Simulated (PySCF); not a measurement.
# NMR shielding calculation, with input and output: GeH2F3 (charge −1)

GeH2F3, charge −1, SMILES [F][GeH2-]([F])[F], computed with GIAO PBE0/pcSseg-1 NMR shielding, non-relativistic, gas phase (PySCF 2.14.0).

The geometry comes from this level: PBE0-D3(BJ)/ma-def2-SVP. Figures and captions count atoms from 1; the log counts them from 0 in places.

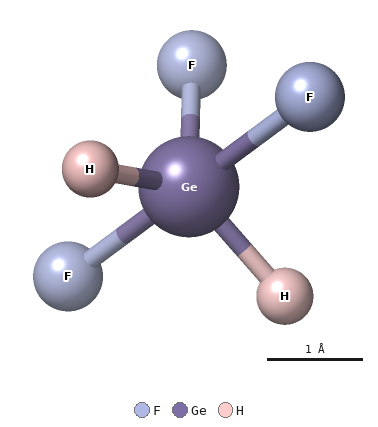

Figure 1. The structure as given in the input (ball-and-stick view, seen at an oblique angle). Sticks mark near contacts. Bond lengths as drawn: F–Ge 1.78 to 1.88 Å and Ge–H 1.54 Å.

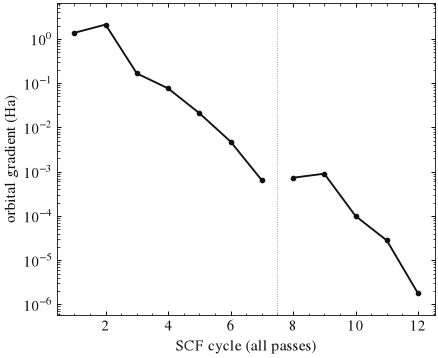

Figure 2. Convergence of the self-consistent field: orbital gradient against the SCF cycle. The dotted line marks the change from a coarse to the final integration grid. The first 7 cycles use a coarse grid, the final grid takes over at cycle 8, and the field converges after 12 cycles in all.

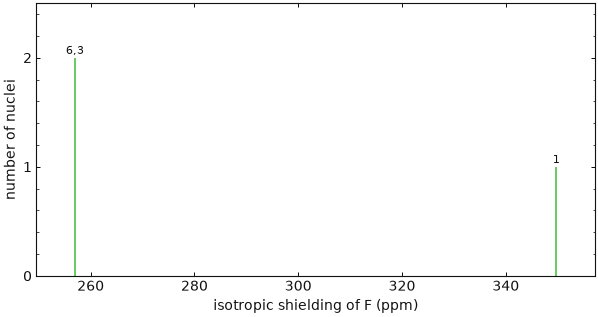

Figure 3. Isotropic shieldings of the fluorine nuclei in this fixed geometry, labelled by atom number; shielding grows to the right, so chemical shift grows to the left. The least shielded is F6 (256.9 ppm), the most shielded F1 (349.7 ppm).

The input that produced these results follows, with the program's output.

## Input file
```
{"job": {"kind": "nmr", "xc": "PBE0", "basis": "pcSseg-1", "pop": false}, "charge": -1, "multiplicity": 1}
F     -1.015170     1.376366    -0.096765
Ge    -0.237959    -0.227330    -0.039208
F      1.452420     0.593592    -0.059925
H      0.044961    -0.784904     1.373559
H      0.064154    -0.879868    -1.406645
F     -1.930893    -1.042571    -0.023373
```

The first line tells a small driver script what to run in PySCF; the rest is the geometry in Å.

Command:
```bash
OMP_NUM_THREADS=1 python <driver script> task.json out
```

## Log
```
coarse grid: 28264 points
cycle   1  E = -2376.8763167315  dE = -7.199e-01  |g| = 1.371e+00  |ddm| = 2.146e+00
cycle   2  E = -2376.4926594269  dE =  3.837e-01  |g| = 2.104e+00  |ddm| = 2.070e+00
cycle   3  E = -2377.0966711779  dE = -6.040e-01  |g| = 1.661e-01  |ddm| = 1.404e+00
cycle   4  E = -2377.0999501443  dE = -3.279e-03  |g| = 7.626e-02  |ddm| = 1.220e-01
cycle   5  E = -2377.1005528449  dE = -6.027e-04  |g| = 2.105e-02  |ddm| = 4.502e-02
cycle   6  E = -2377.1006175154  dE = -6.467e-05  |g| = 4.795e-03  |ddm| = 1.340e-02
cycle   7  E = -2377.1006204650  dE = -2.950e-06  |g| = 6.406e-04  |ddm| = 3.820e-03
final grid: 58600 points
cycle   8  E = -2377.1005876229  dE = -1.328e-07  |g| = 7.296e-04  |ddm| = 1.416e-03
cycle   9  E = -2377.1005876011  dE =  2.175e-08  |g| = 8.993e-04  |ddm| = 1.099e-03
cycle  10  E = -2377.1005876891  dE = -8.795e-08  |g| = 9.981e-05  |ddm| = 5.160e-04
cycle  11  E = -2377.1005876906  dE = -1.498e-09  |g| = 2.796e-05  |ddm| = 7.817e-05
cycle  12  E = -2377.1005876907  dE = -9.823e-11  |g| = 1.779e-06  |ddm| = 1.643e-05
converged SCF energy = -2377.1005876907

GIAO shielding tensors (ppm)
atom      isotropic    diamagn.    paramagn.     s11        s22        s33       span
  0 F      349.746     479.194    -129.448    241.562    401.726    405.949    164.387
  1 Ge    1444.297    2751.080   -1306.783   1258.667   1522.196   1552.029    293.362
  2 F      256.987     480.466    -223.479    178.002    254.497    338.462    160.460
  3 H       25.636      28.018      -2.382     17.431     23.312     36.165     18.734
  4 H       25.629      27.952      -2.323     17.399     23.338     36.150     18.751
  5 F      256.941     479.417    -222.475    177.981    254.500    338.343    160.363
```

## Key numbers

```csv
quantity,value
outcome,converged
total energy,−2377.100588 hartree
HOMO,−3.29 eV
LUMO,6.10 eV
"isotropic shielding, F",256.9 to 349.7 ppm
"isotropic shielding, Ge",1444.3 ppm
"isotropic shielding, H",25.6 ppm
hardware,"1 CPU thread, shared host"
wall time,5.1 s
peak memory,0.59 GiB
```

## Notes

Spin–orbit coupling is left out, which matters for the heavy atoms.

Hardware used: one thread of Arm Neoverse V1. The machine was shared with other jobs.
